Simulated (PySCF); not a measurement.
# C7H14O2Si: what the fields show

Input

```
{"job": {"kind": "nmr", "xc": "PBE0", "basis": "pcSseg-1"}, "charge": 0, "multiplicity": 1}
C      3.302330     0.094314    -1.688076
C      2.334613    -0.119645    -0.530199
C      0.925367     0.348541    -0.875622
Si    -0.254543     0.129643     0.584827
C     -0.736568    -1.657362     1.144967
C     -2.229243    -1.286408     1.109109
C     -2.132709    -0.064477     0.194033
O     -2.981279     1.030249     0.565626
C     -2.400412     2.192029     0.576546
O     -1.243658     2.416927     0.317139
H      4.298605    -0.257216    -1.429203
H      2.966589    -0.446697    -2.570302
H      3.365132     1.151090    -1.937985
H      2.310432    -1.178616    -0.267293
H      2.690930     0.425644     0.344612
H      0.572634    -0.206872    -1.746424
H      0.959193     1.399049    -1.160177
H      0.117739     0.872985     1.790368
H     -0.400565    -2.025195     2.110449
H     -0.512849    -2.427024     0.408970
H     -2.573383    -0.971673     2.093147
H     -2.892325    -2.070744     0.746565
H     -2.384759    -0.310831    -0.840134
H     -3.113005     2.982052     0.860823
```

Run with:

```sh
OMP_NUM_THREADS=1 python probes_run.py task.json out
```

Geometry: GFN2-xTB.

These are results of PBE0/pcSseg-1, SCF density, gas phase, non-relativistic (PySCF), not measurements.

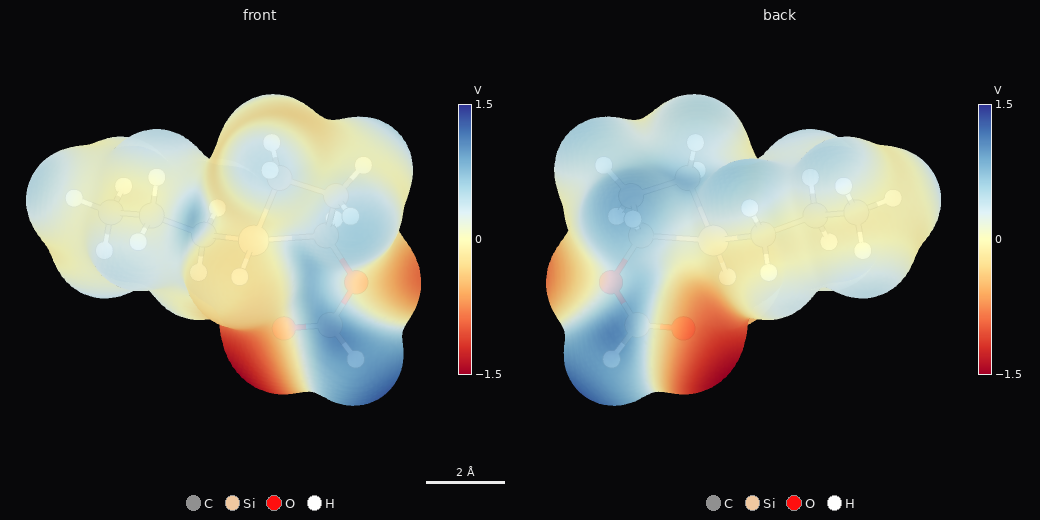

Figure 1. The molecular electrostatic potential painted on the density surface at 0.002 e/bohr³, seen from the front and from behind; red is negative and blue positive.

Question: Which sites attract a positive test charge, and which a negative one?

Answer: A positive charge is drawn to the negative regions and a negative charge to the positive ones. The most negative region (about −1.5 V) lies over O10, the most positive (about +1.2 V) over H24. O10 is a likely acceptor of a hydrogen bond.

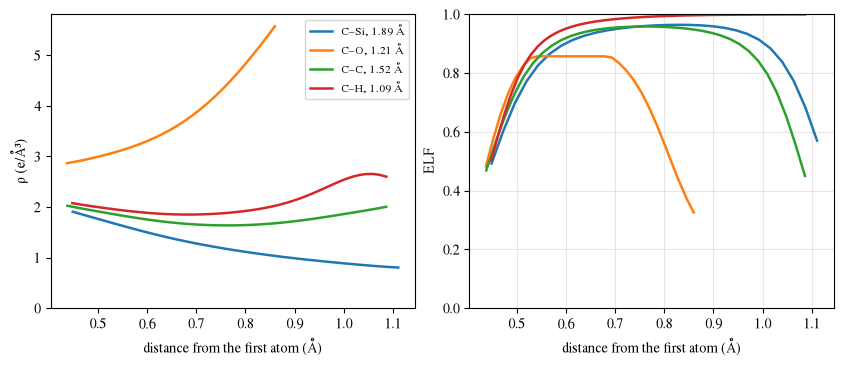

Figure 2. Electron density and electron localisation function along straight lines between neighbouring atoms. The curves leave out the atomic cores.

Question: What kind of bonding do the profiles show?

Answer: C–Si (1.89 Å): the density is about 0.94 e/Å³ at the midpoint; the ELF peaks at about 0.95 between the atoms: a shared electron pair.
C–O (1.21 Å): the density is about 3.3 e/Å³ at the midpoint; the ELF peaks at about 0.85 between the atoms (a multiple bond).
C–C (1.52 Å): ρ is about 1.6 e/Å³ halfway; the ELF peaks at about 0.95 between the atoms: a shared electron pair.
C–H (1.09 Å): ρ at the midpoint is about 1.9 e/Å³; the ELF climbs to about 1 towards the hydrogen, as it does in any bond to H (a covalent bond by its length).

Run time: the PBE0/pcSseg-1 NMR shielding run behind this (24 atoms in its input) needed 2 min of wall time on one thread of Arm Neoverse N1, with a peak memory of 1.2 GiB. The host was shared, so the time is rough.
